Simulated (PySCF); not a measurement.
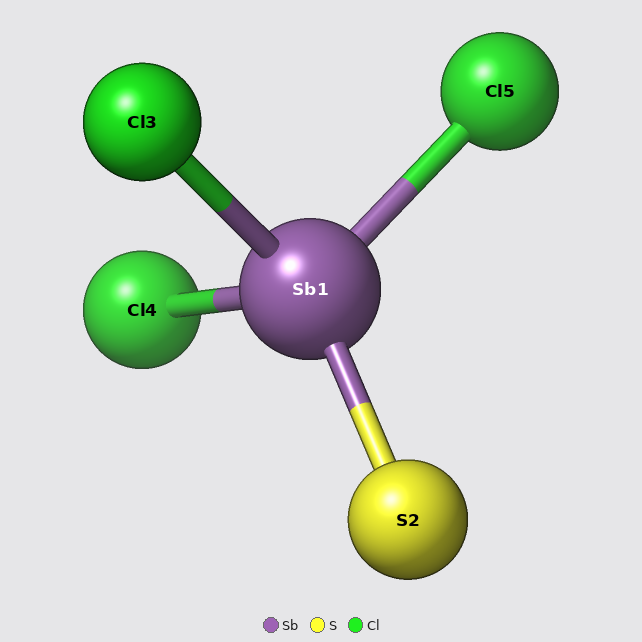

Computed geometry: PBE/def2-SVP with core potentials optimisation.

List the bonds and their lengths.

```
   bond  length (Å)
 Sb1–S2       2.230
Sb1–Cl3       2.365
Sb1–Cl4       2.365
Sb1–Cl5       2.365
```

Run time: the calculation behind this (5 atoms in its input) needed 22 s (wall time) on 4 threads (processor not recorded).
